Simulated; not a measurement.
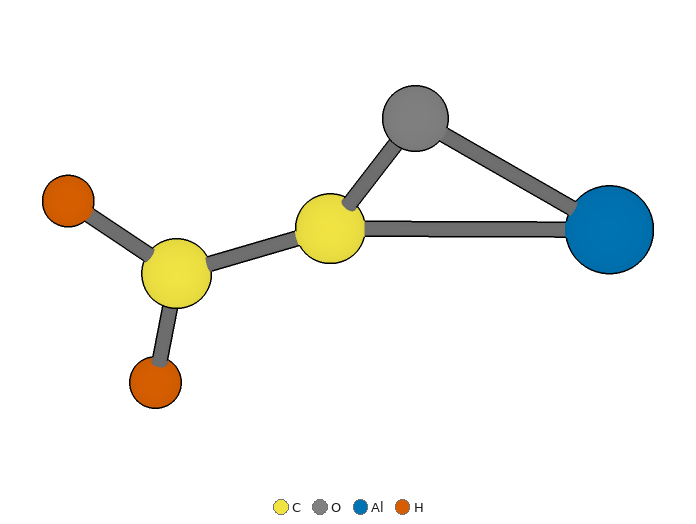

The picture shows a molecular structure as a ball-and-stick model. Every bond is drawn as one stick, whatever its order.

State: neutral, doublet.

**What is the molecular formula?**

C₂H₂AlO, 6 atoms: 2 carbon, 2 hydrogen, 1 aluminium and 1 oxygen.

**What is the point group of this geometry?**

Cs.

**How many atoms are distinct by symmetry?**

6: 1 C, 1 C, 1 O, 1 Al, 1 H, 1 H.

**How many bonds of each kind are drawn?**

2 C–H, 1 C–C, 1 C–O, 1 Al–O, 1 C–Al. Sticks follow a distance rule.

More results for the same structure follow; atom numbers are the same in all pictures, views and colours differ. Computed geometry: PBE0-D4/def2-TZVP optimisation. No frequency run is at hand to confirm it as a minimum.

Shape

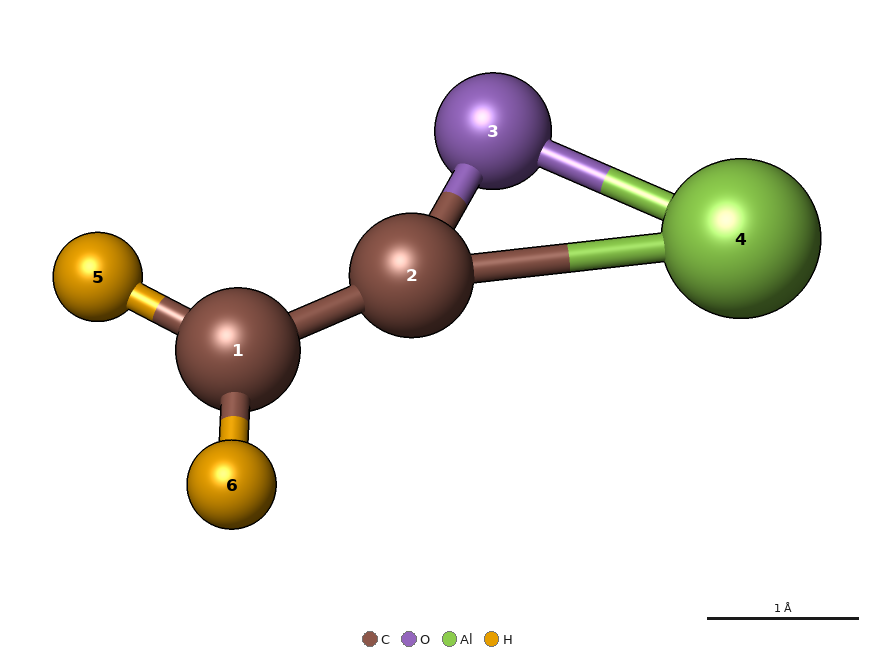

Numbered structure. No frequency run is at hand to confirm it as a minimum.

What are the angles C2–C1–H5, C2–C1–H6, H5–C1–H6, C1–C2–O3, C1–C2–Al4, O3–C2–Al4, C2–O3–Al4, C2–Al4–O3?

```json
{"angle": "C2–C1–H5", "degrees": "120.3"}
{"angle": "C2–C1–H6", "degrees": "120.8"}
{"angle": "H5–C1–H6", "degrees": "118.9"}
{"angle": "C1–C2–O3", "degrees": "143.4"}
{"angle": "C1–C2–Al4", "degrees": "160.4"}
{"angle": "O3–C2–Al4", "degrees": "56.2"}
{"angle": "C2–O3–Al4", "degrees": "88.2"}
{"angle": "C2–Al4–O3", "degrees": "35.6"}
```

Electronic properties

No frequency run is at hand to confirm it as a minimum. Level of theory: UKS PBE0-D4/def2-TZVPP.

Computed properties:

- HOMO energy (Kohn–Sham orbital): −6.44 eV
- ⟨S²⟩ of the determinant: 0.764

Dipole moment

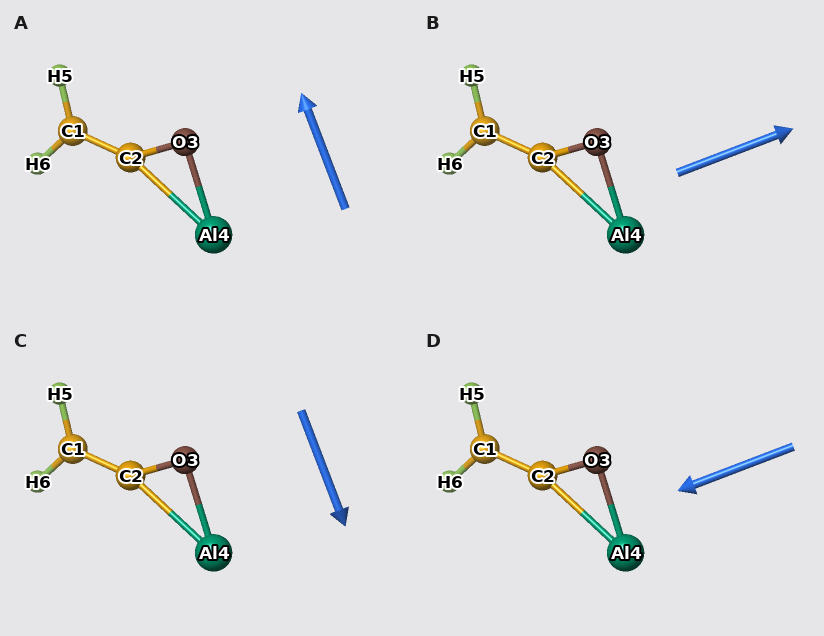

The same molecule four times, each with an arrow. No frequency run is at hand to confirm it as a minimum. Level of theory: UKS PBE0-D4/def2-TZVP.

**Which arrow points along the dipole moment, from the negative to the positive end?**

C. The dipole moment is 0.65 D; it points from the side of H5 to the side of Al4 (the outermost atoms at the two ends).

Charges

The questions are on Mulliken charges. No frequency run is at hand to confirm it as a minimum. Properties computed with UKS PBE0-D4/def2-TZVP.

**Which atom carries the highest charge (most positive or least negative)?**

Al4 (0.22 e).

**And the lowest?**

C1 (−0.38 e).

Give the Mulliken charges atom by atom.

```tsv
atom	value (e)
C1	−0.38
C2	0.15
O3	−0.28
Al4	0.22
H5	0.14
H6	0.15
```

Mulliken values depend strongly on the basis set and can even reverse the polarity of a bond.

Wall times with 6 atoms in the input: PBE0-D4/def2-TZVPP, 7 s; PBE0-D4/def2-TZVP, 68 s. They ran on 2 threads of Arm Neoverse N1. Launch command: `dft run in.yaml --threads 2 --pin off --events-out ev --progress --plain --max-ram 4352MiB`. Each time covers all that its run computed. The hosts were shared, and the program was a development build.
